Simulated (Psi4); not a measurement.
**Run report: GeO, single-point calculation**

GeO, multiplicity 3, SMILES [O]=[Ge], computed with CAM-B3LYP/cc-pVTZ, UKS (Psi4 1.11).

The geometry is that of the parent species in another charge or spin state. The geometry comes from this level: GFN2-xTB.

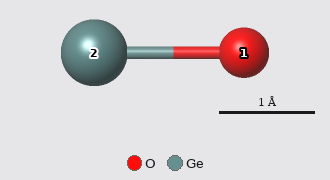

Fig. 1: The input geometry (ball-and-stick view, seen on its broad side; atoms are numbered from 1 in the order of the input). Sticks mark near contacts.

Summary:

```csv
quantity,value
outcome,converged
total energy,−2152.243122 hartree
basis functions,73
⟨S²⟩,2.010
dipole moment,2.26 D
hardware,"1 thread of Intel Xeon (Granite Rapids), 64 GiB of memory available, shared host"
wall time,33 s
peak memory,0.86 GiB
```

Settings noted for this run: ints_tolerance set to 0.0001 (from 0.0001); partner set to triplet (from base). These settings are looser than, or depart from, a standard set-up, so the numbers are not reference values for this system.

The input (input.dat):
```
memory 1600 MB

molecule {
  0 3
  O      0.00000000     0.00000000     0.00000000
  Ge     0.00000000     0.00000000     2.97913434
  units bohr
  symmetry c1
}

set {
  basis cc-pVTZ
  reference uks
  puream true
  scf_type direct
  dft_radial_points 99
  dft_spherical_points 590
  ints_tolerance 0.0001
  maxiter 100
}

energy_value, wavefunction = energy("cam-b3lyp", return_wfn=True)
```

Run as:
```bash
psi4 -i input.dat -o output.dat -n 1
```

Output:
```
Psi4 1.11 release

   => Loading Basis Set <=

    Name: CC-PVTZ
    Role: ORBITAL
    Keyword: BASIS

         ---------------------------------------------------------
                                   SCF
                              UKS Reference
                        1 Threads,   1525 MiB Core
         ---------------------------------------------------------

  ==> Geometry <==

    Molecular point group: c1
    Full point group: C_inf_v

    Geometry (in Bohr), charge = 0, multiplicity = 3:

       Center              X                  Y                   Z               Mass
    ------------   -----------------  -----------------  -----------------  -----------------
         O            0.000000000000     0.000000000000    -2.449184715334    15.994914619570
         GE           0.000000000000     0.000000000000     0.529949624666    73.921177761000

  Running in c1 symmetry.

  Rotational constants: A = ************  B =      0.51582  C =      0.51582 [cm^-1]
  Rotational constants: A = ************  B =  15463.98357  C =  15463.98357 [MHz]
  Nuclear repulsion =   85.931002359564630

  Charge       = 0
  Multiplicity = 3
  Electrons    = 40
  Nalpha       = 21
  Nbeta        = 19

  ==> Algorithm <==

  SCF Algorithm Type is DIRECT.
  DIIS enabled.
  MOM disabled.
  Fractional occupation disabled.
  Guess Type is SAD.
  Energy threshold   = 1.00e-06
  Density threshold  = 1.00e-06
  Integral threshold = 1.00e-04

  ==> Primary Basis <==

  Basis Set: CC-PVTZ
    Blend: CC-PVTZ
    Number of shells: 25
    Number of basis functions: 73
    Number of Cartesian functions: 84
    Spherical Harmonics?: true
    Max angular momentum: 3

  ==> DFT Potential <==

   => LibXC <=

    Version 7.1.2

   => Composite Functional: CAM-B3LYP <=

    CAM-B3LYP Hyb-GGA Exchange-Correlation Functional

    Deriv               =              1
    GGA                 =           TRUE
    Meta                =          FALSE

    Exchange Hybrid     =           TRUE
    MP2 Hybrid          =          FALSE

   => Exchange Functionals <=

    0.3500         Becke 88 [omega = 0.3300]
    0.4600   Short-range recipe for B88 functional - erf [omega = 0.3300]

   => Exact (HF) Exchange <=

    0.4600            HF,LR [omega = 0.3300]
    0.1900               HF

   => Correlation Functionals <=

    0.1900   Vosko, Wilk & Nusair (VWN5)
    0.8100   Lee, Yang & Parr

   => LibXC Density Thresholds  <==

    XC_HYB_GGA_XC_CAM_B3LYP:  1.00E-14

   => Molecular Quadrature <=

    Radial Scheme          =       TREUTLER
    Pruning Scheme         =           NONE
    Nuclear Scheme         =       TREUTLER

    Blocking Scheme        =         OCTREE
    BS radius alpha        =              1
    Pruning alpha          =              1
    Radial Points          =             99
    Spherical Points       =            590
    Total Points           =         110482
    Total Blocks           =            921
    Max Points             =            256
    Max Functions          =             73
    Weights Tolerance      =       1.00E-15

   => Loading Basis Set <=

    Name: (CC-PVTZ AUX)
    Role: JKFIT
    Keyword: DF_BASIS_SCF

  Starting with a DF guess...

  ==> Integral Setup <==

  DFHelper Memory: AOs need 0.035 GiB; user supplied 0.904 GiB.
  SCF_SUBTYPE=INCORE selected. In-core MEM_DF algorithm will be used.
  Using in-core AOs.

  ==> MemDFJK: Density-Fitted J/K Matrices <==

    J tasked:                   Yes
    K tasked:                   Yes
    wK tasked:                  Yes
    Omega:                3.300E-01
    Memory [MiB]:               925
    Algorithm:                 Core
    Schwarz Cutoff:           1E-04
    Mask sparsity (%):       3.0024
    Fitting Condition:        1E-10

   => Auxiliary Basis Set <=

  Basis Set: (CC-PVTZ AUX)
    Blend: CC-PVTZ-JKFIT
    Number of shells: 76
    Number of basis functions: 286
    Number of Cartesian functions: 365
    Spherical Harmonics?: true
    Max angular momentum: 4

  Cached 100.0% of DFT collocation blocks in 0.214 [GiB].

  Minimum eigenvalue in the overlap matrix is 2.8737177130E-03.
  Reciprocal condition number of the overlap matrix is 7.6101623330E-04.
    Using symmetric orthogonalization.

  ==> Pre-Iterations <==

  SCF Guess: Superposition of Atomic Densities via on-the-fly atomic UHF (no occupation information).

   -------------------------
    Irrep   Nso     Nmo
   -------------------------
     A         73      73
   -------------------------
    Total      73      73
   -------------------------

  ==> Iterations <==

                           Total Energy        Delta E     RMS |[F,P]|

   @DF-UKS iter SAD: -2148.58800346733324   -2.14859e+03   0.00000e+00
   @DF-UKS iter   1: -2151.31931169092513   -2.73131e+00   2.63180e-02 ADIIS/DIIS
   @DF-UKS iter   2: -2151.15463503679666    1.64677e-01   3.49095e-02 ADIIS/DIIS
   @DF-UKS iter   3: -2152.23023686955503   -1.07560e+00   2.60087e-03 ADIIS/DIIS
   @DF-UKS iter   4: -2152.21937235916948    1.08645e-02   3.49940e-03 ADIIS/DIIS
   @DF-UKS iter   5: -2152.24373780291489   -2.43654e-02   1.71649e-04 ADIIS/DIIS
   @DF-UKS iter   6: -2152.24391257703019   -1.74774e-04   5.80659e-05 DIIS
   @DF-UKS iter   7: -2152.24396335539086   -5.07784e-05   2.94554e-05 DIIS
   @DF-UKS iter   8: -2152.24398381645233   -2.04611e-05   1.57227e-05 DIIS
   @DF-UKS iter   9: -2152.24398726915160   -3.45270e-06   2.09527e-06 DIIS
   @DF-UKS iter  10: -2152.24398730746680   -3.83152e-08   7.19061e-07 DIIS

  DF guess converged.

  ==> DirectJK: Integral-Direct J/K Matrices <==

    J tasked:                  Yes
    K tasked:                  Yes
    wK tasked:                 Yes
    Omega:               3.300E-01
    Integrals threads:           1
    Screening Type:           CSAM
    Screening Cutoff:        1E-04
    Incremental Fock:           No

   @UKS iter  11: -2152.24311405266326   -2.15224e+03   1.72340e-04 ADIIS/DIIS
   @UKS iter  12: -2152.24312186178668   -7.80912e-06   3.03342e-06 DIIS
   @UKS iter  13: -2152.24312187755504   -1.57684e-08   4.47189e-07 DIIS
  Energy and wave function converged.

  ==> Post-Iterations <==

   Electrons on quadrature grid:
      Nalpha   =   21.0000001110 ; deviation = 1.110e-07
      Nbeta    =   19.0000001017 ; deviation = 1.017e-07
      Ntotal   =   40.0000002127 ; deviation = 2.127e-07

   @Spin Contamination Metric:   9.910635737E-03
   @S^2 Expected:                2.000000000E+00
   @S^2 Observed:                2.009910636E+00
   @S   Expected:                1.000000000E+00
   @S   Observed:                1.000000000E+00

    Orbital Energies [Eh]
    ---------------------

    Alpha Occupied:

       1A   -398.853965     2A    -49.890620     3A    -44.414327
       4A    -44.412448     5A    -44.412267     6A    -19.239529
       7A     -6.333038     8A     -4.508796     9A     -4.505884
      10A     -4.500405    11A     -1.350757    12A     -1.332435
      13A     -1.327050    14A     -1.326347    15A     -1.325428
      16A     -1.058740    17A     -0.587749    18A     -0.443841
      19A     -0.433830    20A     -0.431501    21A     -0.210948

    Alpha Virtual:

      22A     -0.050301    23A      0.064928    24A      0.159341
      25A      0.217289    26A      0.219164    27A      0.264128
      28A      0.265235    29A      0.284098    30A      0.340350
      31A      0.345895    32A      0.471608    33A      0.657592
      34A      0.743401    35A      0.745101    36A      0.988168
      37A      0.989252    38A      1.031345    39A      1.031399
      40A      1.102942    41A      1.107435    42A      1.156567
      43A      1.157438    44A      1.169175    45A      1.187313
      46A      1.191276    47A      1.210888    48A      1.393923
      49A      1.456286    50A      1.464513    51A      1.620055
      52A      1.688082    53A      1.688405    54A      2.150834
      55A      2.154496    56A      2.276972    57A      2.481964
      58A      3.780382    59A      3.781806    60A      4.553039
      61A      5.194437    62A      5.194442    63A      5.203076
      64A      5.203160    65A      5.250620    66A      5.253962
      67A      5.318740    68A      6.312914    69A      6.313195
      70A      6.607393    71A      6.607450    72A      6.763115
      73A      8.724440

    Beta Occupied:

       1A   -398.852009     2A    -49.889416     3A    -44.413712
       4A    -44.409843     5A    -44.409595     6A    -19.219935
       7A     -6.329420     8A     -4.507130     9A     -4.501363
      10A     -4.494260    11A     -1.341724    12A     -1.329663
      13A     -1.322513    14A     -1.320974    15A     -1.319346
      16A     -1.009287    17A     -0.490456    18A     -0.412895
      19A     -0.398949

    Beta Virtual:

      20A     -0.180115    21A     -0.030016    22A     -0.005273
      23A      0.083663    24A      0.173673    25A      0.222521
      26A      0.239442    27A      0.288618    28A      0.289815
      29A      0.315178    30A      0.355728    31A      0.373723
      32A      0.488758    33A      0.686271    34A      0.752330
      35A      0.760566    36A      1.010685    37A      1.010737
      38A      1.060514    39A      1.060796    40A      1.117232
      41A      1.135853    42A      1.177264    43A      1.180227
      44A      1.201413    45A      1.212438    46A      1.234686
      47A      1.241429    48A      1.420165    49A      1.463391
      50A      1.487491    51A      1.645616    52A      1.702509
      53A      1.703030    54A      2.178607    55A      2.191634
      56A      2.301261    57A      2.516245    58A      3.798183
      59A      3.810643    60A      4.605530    61A      5.208107
      62A      5.208116    63A      5.235721    64A      5.235885
      65A      5.294405    66A      5.304002    67A      5.375714
      68A      6.339718    69A      6.339758    70A      6.665021
      71A      6.676473    72A      6.846963    73A      8.749502

    Final Occupation by Irrep:
              A
    DOCC [    19 ]
    SOCC [     2 ]
    NA   [    21 ]
    NB   [    19 ]

  @UKS Final Energy: -2152.24312187755504

   => Energetics <=

    Nuclear Repulsion Energy =             85.9310023595646300
    One-Electron Energy =               -3168.4288233140377997
    Two-Electron Energy =                 998.4200557921558357
    DFT Exchange-Correlation Energy =     -68.1653567152374080
    Empirical Dispersion Energy =           0.0000000000000000
    VV10 Nonlocal Energy =                  0.0000000000000000
    Total Energy =                      -2152.2431218775550406

  UHF NO Occupations:
  HONO-2 :   19  A 1.9965702
  HONO-1 :   20  A 1.0000000
  HONO-0 :   21  A 1.0000000
  LUNO+0 :   22  A 0.0034298
  LUNO+1 :   23  A 0.0009388
  LUNO+2 :   24  A 0.0003187
  LUNO+3 :   25  A 0.0001973

Computation Completed

Properties will be evaluated at   0.000000,   0.000000,   0.000000 [a0]

Properties computed using the SCF density matrix

 Multipole Moments:

 ------------------------------------------------------------------------------------
     Multipole            Electronic (a.u.)      Nuclear  (a.u.)        Total (a.u.)
 ------------------------------------------------------------------------------------

 L = 1.  Multiply by 2.5417464519 to convert [e a0] to [Debye]
 Dipole X            :          0.0000000            0.0000000            0.0000000
 Dipole Y            :         -0.0000000            0.0000000           -0.0000000
 Dipole Z            :          3.5248897           -2.6350897            0.8898000
 Magnitude           :                                                    0.8898000

 ------------------------------------------------------------------------------------

	total time  =         32 seconds =       0.53 minutes

    Psi4 run time: 0:00:32.25
```
